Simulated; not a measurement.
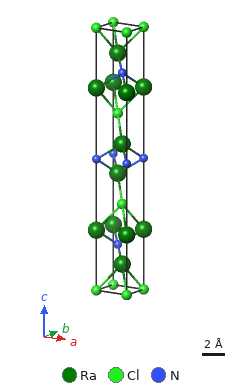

Starting structure of crystalline Ra2NCl (built on the Ba2NCl-type type) (coarse preliminary run). A ball-and-stick model of the conventional cell (3 times the calculation's cell), seen slightly off an axis. Lengths and directions refer to the drawn axes.

Case: volume 34.061 Å^3/atom.

These are results of an electronic-structure code, DFT PBEsol, scalar-relativistic, plane waves, PAW, not measurements.

Input
```yaml
crystal:
  lattice:
    - [2.2015590281, 1.2710706975, 8.114634795]
    - [-2.2015590281, 1.2710706975, 8.114634795]
    - [0.0, -2.542141395, 8.114634795]
  atoms:
    - { symbol: Ra, position: [0.22897735, 0.22897735, 0.22897735] }
    - { symbol: Ra, position: [0.77102265, 0.77102265, 0.77102265] }
    - { symbol: Cl, position: [0.0, 0.0, 0.0] }
    - { symbol: "N", position: [0.5, 0.5, 0.5] }
basis:
  ecutwfc: 600
  ecutrho_ratio: 5
kpoints:
  mp_grid: { grid: [6, 6, 6] }
hamiltonian:
  xc: pbesol
scf:
  occupations: { method: gaussian, width: 0.05 }
output:
  forces: true
  stress: true
  eigenvalues: true
relax:
  f_tol: 0.04
  max_steps: 40
  cell: { stress_tol: 0.4, fix: [volume] }
```

> Where does the relaxation end?

Over 1 accepted move (3 points after the start) the energy falls by 0.8 meV per atom. Largest force component: 0.12 eV/Å at the start, 0.0096 eV/Å at the end. Pressure: −4.14 GPa at the start and −4.25 GPa at the end. The line search rejected the trial step at point 1 of the run. At 1 point the geometry stayed and the basis and grid were re-selected for the new cell (energy shift of less than 0.05 meV per atom at most each time). The largest moves relative to the cell, 0.015 Å, are those of Ra1 and Ra2. Ra2 goes along −c. Cl and N stay in place. The drawn cell changes at constant volume: a = b 4.403 → 4.393 Å (−0.2 %), c 24.344 → 24.461 Å (+0.5 %). Near-neighbour distances that change, for instance: Ra1–N4 2.960 → 2.966 Å, Ra1–Cl3 3.594 → 3.588 Å. The space group stays R-3m (No. 166). The run took about 110 core-seconds on a shared host.

Step by step:

```tsv
step	E − E(0), meV/atom	largest force component, eV/Å	pressure, GPa	note
0	0.00	0.1175	-4.14	
1	5.64	0.4370	-4.62	rejected
2	-0.82	0.0096	-4.25	
3	-0.82	0.0096	-4.25	same geometry, new basis
```

The structure at the end:

```
Ra Cl N
1.0
     2.19626    1.26801    8.15382
    -2.19626    1.26801    8.15382
     0.00000   -2.53603    8.15382
Ra Cl N
2 1 1
Direct
  0.22958 0.22958 0.22958
  0.77042 0.77042 0.77042
  0.00000 0.00000 0.00000
  0.50000 0.50000 0.50000
```
